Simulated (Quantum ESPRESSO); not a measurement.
**AlH$_{4}$CNO: fields calculation**

The run: fields calculation of AlH$_{4}$CNO (8 atoms in the cell). Method and program: Kohn-Sham DFT of a periodic cell, PBE, PseudoDojo 0.4.1 SR PBE standard, no spin polarisation (Quantum ESPRESSO 7.5).

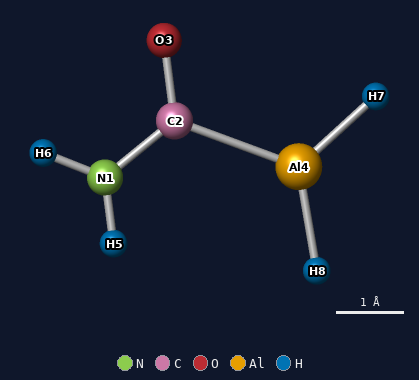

*The structure as given in the input (ball-and-stick view of the molecule without its box, seen on its broad side; atoms are numbered from 1 in the order of the input).*

Bond lengths as drawn: Al–C 2.01 Å, Al–H 1.58 to 1.59 Å, C–N 1.36 Å, C–O 1.22 Å and H–N 1.00 to 1.01 Å.

## Input
```
&CONTROL
  calculation = 'scf'
  prefix = 'pwscf'
  outdir = './tmp'
  pseudo_dir = './pseudo'
  tprnfor = .true.
  disk_io = 'low'
/
&SYSTEM
  ibrav = 0
  celldm(1) = 8
  nat = 8
  ntyp = 5
  ecutwfc = 84
  nbnd = 18
  occupations = 'smearing'
  smearing = 'fd'
  degauss = 0.00367493
/
&ELECTRONS
  conv_thr = 1.6d-09
  electron_maxstep = 120
  mixing_beta = 0.5
/
ATOMIC_SPECIES
N     14.0070 N.upf
C     12.0110 C.upf
O     15.9990 O.upf
Al    26.9815 Al.upf
H      1.0080 H.upf
CELL_PARAMETERS alat
  2.8345891869387   0.0000000000000   0.0000000000000
  0.0000000000000   3.0708049525169   0.0000000000000
  0.0000000000000   0.0000000000000   3.0708049525169
ATOMIC_POSITIONS crystal
N      0.5430291700    0.5817269200    0.6105576900
C      0.4725125000    0.5642500000    0.5307115400
O      0.3972125000    0.6240192300    0.5099115400
Al     0.4887291700    0.4381730800    0.4420576900
H      0.6049541700    0.5326576900    0.6275576900
H      0.5333208300    0.6455500000    0.6539653800
H      0.4030375000    0.4231576900    0.3512653800
H      0.5857791700    0.3576807700    0.4647115400
K_POINTS gamma
```

## File pp_density.in
```
&INPUTPP
  prefix = 'pwscf'
  outdir = './tmp'
  filplot = 'density.dat'
  plot_num = 0
/
&PLOT
  nfile = 1
  filepp(1) = 'density.dat'
  iflag = 3
  output_format = 6
  fileout = 'density.cube'
/
```

## File pp_potential.in
```
&INPUTPP
  prefix = 'pwscf'
  outdir = './tmp'
  filplot = 'potential.dat'
  plot_num = 11
/
&PLOT
  nfile = 1
  filepp(1) = 'potential.dat'
  iflag = 3
  output_format = 6
  fileout = 'potential.cube'
/
```

## File pp_elf.in
```
&INPUTPP
  prefix = 'pwscf'
  outdir = './tmp'
  filplot = 'elf.dat'
  plot_num = 8
/
&PLOT
  nfile = 1
  filepp(1) = 'elf.dat'
  iflag = 3
  output_format = 6
  fileout = 'elf.cube'
/
```

## File pp_potential_ks.in
```
&INPUTPP
  prefix = 'pwscf'
  outdir = './tmp'
  filplot = 'potential_ks.dat'
  plot_num = 1
/
&PLOT
  nfile = 1
  filepp(1) = 'potential_ks.dat'
  iflag = 3
  output_format = 6
  fileout = 'potential_ks.cube'
/
```

Machine: 1 thread of AMD EPYC (Zen 3), 189 GiB of memory available, shared host.

Run as:
```bash
OMP_NUM_THREADS=1 pw.x -in pw.in > pw.out
OMP_NUM_THREADS=1 pp.x -in pp_density.in > pp_density.out
OMP_NUM_THREADS=1 pp.x -in pp_potential.in > pp_potential.out
OMP_NUM_THREADS=1 pp.x -in pp_elf.in > pp_elf.out
OMP_NUM_THREADS=1 pp.x -in pp_potential_ks.in > pp_potential_ks.out
```

## Log
```
This program is part of the open-source Quantum ESPRESSO suite
     for quantum simulation of materials; please cite
         "P. Giannozzi et al., J. Phys.:Condens. Matter 21 395502 (2009);
         "P. Giannozzi et al., J. Phys.:Condens. Matter 29 465901 (2017);
         "P. Giannozzi et al., J. Chem. Phys. 152 154105 (2020);
          URL
     in publications or presentations arising from this work. More details at

     gamma-point specific algorithms are used

     G-vector sticks info
     --------------------
     sticks:   dense  smooth     PW     G-vecs:    dense   smooth      PW
     Sum       14899   14899   3725              1423433  1423433  177915

     Using Slab Decomposition

     bravais-lattice index     =            0
     lattice parameter (alat)  =       8.0000  a.u.
     unit-cell volume          =   13685.6224 (a.u.)^3
     number of atoms/cell      =            8
     number of atomic types    =            5
     number of electrons       =        22.00
     number of Kohn-Sham states=           18
     kinetic-energy cutoff     =      84.0000  Ry
     charge density cutoff     =     336.0000  Ry
     scf convergence threshold =      1.6E-09
     mixing beta               =       0.5000
     number of iterations used =            8  plain     mixing
     Exchange-correlation= PBE
                           (   1   4   3   4   0   0   0)

     celldm(1)=   8.000000  celldm(2)=   0.000000  celldm(3)=   0.000000
     celldm(4)=   0.000000  celldm(5)=   0.000000  celldm(6)=   0.000000

     crystal axes: (cart. coord. in units of alat)
               a(1) = (   2.834589   0.000000   0.000000 )
               a(2) = (   0.000000   3.070805   0.000000 )
               a(3) = (   0.000000   0.000000   3.070805 )

     reciprocal axes: (cart. coord. in units 2 pi/alat)
               b(1) = (  0.352785  0.000000  0.000000 )
               b(2) = (  0.000000  0.325648  0.000000 )
               b(3) = (  0.000000  0.000000  0.325648 )

     PseudoPot. # 1 for N  read from file:
     N.upf
     Pseudo is Norm-conserving + core correction, Zval =  5.0
     Generated using ONCVPSP code by D. R. Hamann
     Using radial grid of 1058 points,  4 beta functions with:
                l(1) =   0
                l(2) =   0
                l(3) =   1
                l(4) =   1

     PseudoPot. # 2 for C  read from file:
     C.upf
     Pseudo is Norm-conserving + core correction, Zval =  4.0
     Generated using ONCVPSP code by D. R. Hamann
     Using radial grid of 1248 points,  4 beta functions with:
                l(1) =   0
                l(2) =   0
                l(3) =   1
                l(4) =   1

     PseudoPot. # 3 for O  read from file:
     O.upf
     Pseudo is Norm-conserving + core correction, Zval =  6.0
     Generated using ONCVPSP code by D. R. Hamann
     Using radial grid of  936 points,  5 beta functions with:
                l(1) =   0
                l(2) =   0
                l(3) =   1
                l(4) =   1
                l(5) =   2

     PseudoPot. # 4 for Al read from file:
     Al.upf
     Pseudo is Norm-conserving + core correction, Zval =  3.0
     Generated using ONCVPSP code by D. R. Hamann
     Using radial grid of 1876 points,  6 beta functions with:
                l(1) =   0
                l(2) =   0
                l(3) =   1
                l(4) =   1
                l(5) =   2
                l(6) =   2

     PseudoPot. # 5 for H  read from file:
     H.upf
     Pseudo is Norm-conserving, Zval =  1.0
     Generated using ONCVPSP code by D. R. Hamann
     Using radial grid of 1166 points,  3 beta functions with:
                l(1) =   0
                l(2) =   0
                l(3) =   1

     atomic species   valence    mass     pseudopotential
     N                 5.00    14.00700     N ( 1.00)
     C                 4.00    12.01100     C ( 1.00)
     O                 6.00    15.99900     O ( 1.00)
     Al                3.00    26.98150     Al( 1.00)
     H                 1.00     1.00800     H ( 1.00)

     No symmetry found

   Cartesian axes

     site n.     atom                  positions (alat units)
         1        N      tau(   1) = (   1.5392646   1.7863699   1.8749036  )
         2        C      tau(   2) = (   1.3393788   1.7327017   1.6297116  )
         3        O      tau(   3) = (   1.1259343   1.9162413   1.5658389  )
         4        Al     tau(   4) = (   1.3853464   1.3455441   1.3574729  )
         5        H      tau(   5) = (   1.7147965   1.6356879   1.9271073  )
         6        H      tau(   6) = (   1.5117455   1.9823581   2.0082001  )
         7        H      tau(   7) = (   1.1424457   1.2994347   1.0786675  )
         8        H      tau(   8) = (   1.6604433   1.0983679   1.4270385  )

     number of k points=     1  Fermi-Dirac smearing, width (Ry)=  0.0037
                       cart. coord. in units 2pi/alat
        k(    1) = (   0.0000000   0.0000000   0.0000000), wk =   2.0000000

     Dense  grid:   711717 G-vectors     FFT dimensions: ( 135, 144, 144)

     Initial potential from superposition of free atoms

     starting charge      21.9975, renormalised to      22.0000

     negative rho (up, down):  9.615E-05 0.000E+00
     Starting wfcs are   20 randomized atomic wfcs

     Self-consistent Calculation

     iteration #  1     ecut=    84.00 Ry     beta= 0.50
     Davidson diagonalization with overlap
     ethr =  1.00E-02,  avg # of iterations =  5.0

     negative rho (up, down):  2.921E-05 0.000E+00

     total energy              =     -74.87110584 Ry
     estimated scf accuracy    <       1.04821903 Ry

     iteration #  2     ecut=    84.00 Ry     beta= 0.50
     Davidson diagonalization with overlap
     ethr =  4.76E-03,  avg # of iterations =  2.0

     negative rho (up, down):  1.267E-05 0.000E+00

     total energy              =     -75.03530221 Ry
     estimated scf accuracy    <       0.18449418 Ry

     iteration #  3     ecut=    84.00 Ry     beta= 0.50
     Davidson diagonalization with overlap
     ethr =  8.39E-04,  avg # of iterations =  6.0

     negative rho (up, down):  5.136E-06 0.000E+00

     total energy              =     -75.06564067 Ry
     estimated scf accuracy    <       0.05685092 Ry

     iteration #  4     ecut=    84.00 Ry     beta= 0.50
     Davidson diagonalization with overlap
     ethr =  2.58E-04,  avg # of iterations =  5.0

     negative rho (up, down):  7.154E-07 0.000E+00

     total energy              =     -75.07501891 Ry
     estimated scf accuracy    <       0.00739379 Ry

     iteration #  5     ecut=    84.00 Ry     beta= 0.50
     Davidson diagonalization with overlap
     ethr =  3.36E-05,  avg # of iterations =  8.0

     negative rho (up, down):  7.913E-08 0.000E+00

     total energy              =     -75.07589272 Ry
     estimated scf accuracy    <       0.00035043 Ry

     iteration #  6     ecut=    84.00 Ry     beta= 0.50
     Davidson diagonalization with overlap
     c_bands:  1 eigenvalues not converged
     ethr =  1.59E-06,  avg # of iterations = 20.0

     total energy              =     -75.07594667 Ry
     estimated scf accuracy    <       0.00003126 Ry

     iteration #  7     ecut=    84.00 Ry     beta= 0.50
     Davidson diagonalization with overlap
     ethr =  1.42E-07,  avg # of iterations =  2.0

     total energy              =     -75.07595043 Ry
     estimated scf accuracy    <       0.00000169 Ry

     iteration #  8     ecut=    84.00 Ry     beta= 0.50
     Davidson diagonalization with overlap
     ethr =  7.68E-09,  avg # of iterations =  2.0

     total energy              =     -75.07595069 Ry
     estimated scf accuracy    <       0.00000011 Ry

     iteration #  9     ecut=    84.00 Ry     beta= 0.50
     Davidson diagonalization with overlap
     ethr =  5.13E-10,  avg # of iterations =  3.0

     total energy              =     -75.07595073 Ry
     estimated scf accuracy    <       0.00000001 Ry

     iteration # 10     ecut=    84.00 Ry     beta= 0.50
     Davidson diagonalization with overlap
     ethr =  5.22E-11,  avg # of iterations =  2.0

     End of self-consistent calculation

          k = 0.0000 0.0000 0.0000 ( 88958 PWs)   bands (ev):

   -25.6147 -22.3859 -14.7349 -13.4327 -11.0125  -9.7700  -9.7546  -8.3428
    -7.1544  -6.4470  -5.0054  -2.5852  -0.5503  -0.2396   0.0263   0.1571
     0.4457   0.6731

     the Fermi energy is    -3.7835 ev

!    total energy              =     -75.07595074 Ry
     estimated scf accuracy    <          1.1E-09 Ry
     smearing contrib. (-TS)   =      -0.00000000 Ry
     internal energy E=F+TS    =     -75.07595074 Ry

     The total energy is F=E-TS. E is the sum of the following terms:
     one-electron contribution =    -207.56565500 Ry
     hartree contribution      =     107.11953620 Ry
     xc contribution           =     -23.54240482 Ry
     ewald contribution        =      48.91257288 Ry

     convergence has been achieved in  10 iterations

     Forces acting on atoms (cartesian axes, Ry/au):

     atom    1 type  1   force =     0.00690707    0.00025668    0.00744635
     atom    2 type  2   force =     0.01103654   -0.02031698   -0.00548377
     atom    3 type  3   force =    -0.02814906    0.02404552   -0.00861895
     atom    4 type  4   force =     0.00243639   -0.00241899    0.00053950
     atom    5 type  5   force =     0.00866116   -0.00691631    0.00284039
     atom    6 type  5   force =    -0.00074176    0.00947778    0.00693751
     atom    7 type  5   force =    -0.00345081   -0.00023263   -0.00370717
     atom    8 type  5   force =     0.00330046   -0.00389508    0.00004613

     Total force =     0.049457     Total SCF correction =     0.000074

=------------------------------------------------------------------------------=
   JOB DONE.
=------------------------------------------------------------------------------=
```

## File pp_potential.out
```
This program is part of the open-source Quantum ESPRESSO suite
     for quantum simulation of materials; please cite
         "P. Giannozzi et al., J. Phys.:Condens. Matter 21 395502 (2009);
         "P. Giannozzi et al., J. Phys.:Condens. Matter 29 465901 (2017);
         "P. Giannozzi et al., J. Chem. Phys. 152 154105 (2020);
          URL
     in publications or presentations arising from this work. More details at

     ./tmp/pwscf.save/

     IMPORTANT: XC functional enforced from input :
     Exchange-correlation= PBE
                           (   1   4   3   4   0   0   0)
     Any further DFT definition will be discarded
     Please, verify this is what you really want

     G-vector sticks info
     --------------------
     sticks:   dense  smooth     PW     G-vecs:    dense   smooth      PW
     Sum       14899   14899   3725              1423433  1423433  177915

     Using Slab Decomposition

     Calling punch_plot, plot_num =  11
     Writing data to file  potential.dat
     Reading data from file  potential.dat

     Writing data to be plotted to file potential.cube
     Plot Type: 3D                     Output format: Gaussian cube

=------------------------------------------------------------------------------=
   JOB DONE.
=------------------------------------------------------------------------------=
```

## File pp_potential_ks.out
```
This program is part of the open-source Quantum ESPRESSO suite
     for quantum simulation of materials; please cite
         "P. Giannozzi et al., J. Phys.:Condens. Matter 21 395502 (2009);
         "P. Giannozzi et al., J. Phys.:Condens. Matter 29 465901 (2017);
         "P. Giannozzi et al., J. Chem. Phys. 152 154105 (2020);
          URL
     in publications or presentations arising from this work. More details at

     ./tmp/pwscf.save/

     IMPORTANT: XC functional enforced from input :
     Exchange-correlation= PBE
                           (   1   4   3   4   0   0   0)
     Any further DFT definition will be discarded
     Please, verify this is what you really want

     G-vector sticks info
     --------------------
     sticks:   dense  smooth     PW     G-vecs:    dense   smooth      PW
     Sum       14899   14899   3725              1423433  1423433  177915

     Using Slab Decomposition

     Calling punch_plot, plot_num =   1
     Writing data to file  potential_ks.dat
     Reading data from file  potential_ks.dat

     Writing data to be plotted to file potential_ks.cube
     Plot Type: 3D                     Output format: Gaussian cube

=------------------------------------------------------------------------------=
   JOB DONE.
=------------------------------------------------------------------------------=
```

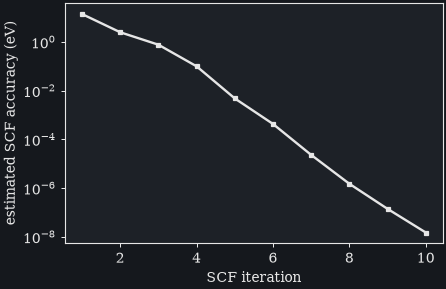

*Convergence of the self-consistent field: estimated SCF accuracy against the iteration.*

The field takes 10 iterations in all.

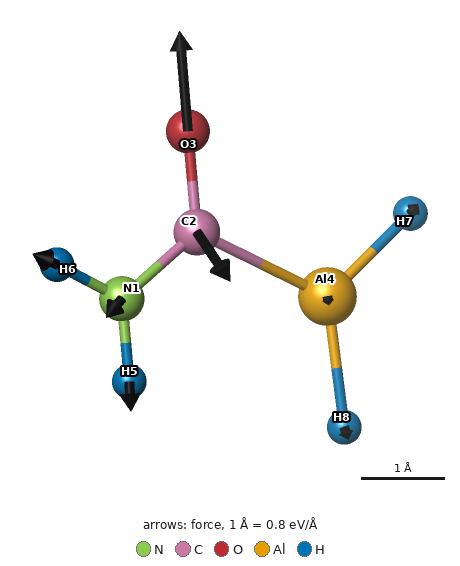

*Forces on the atoms as black arrows (ball-and-stick view of the molecule without its box, seen at a tilt; atoms are numbered from 1 in the order of the input).*

The largest act on O3 (0.98 eV/Å); C2 (0.61 eV/Å); H6 (0.30 eV/Å); H5 (0.29 eV/Å). The geometry is not a stationary point of this energy.

## Results in brief

| quantity | value |
| --- | --- |
| outcome | converged |
| electrons treated | 22 |
| free energy | −1021.4603 eV |
| Fermi energy of the self-consistent step | −3.783 eV |
| gap on the k-point mesh | 2.42 eV |
| dipole moment | 3.35 Debye |
| largest force (length of the vector) | 0.977 eV/Å |
| wall time | 3 min |
| peak memory | 1 GiB |

Notes on the run: negative rho.
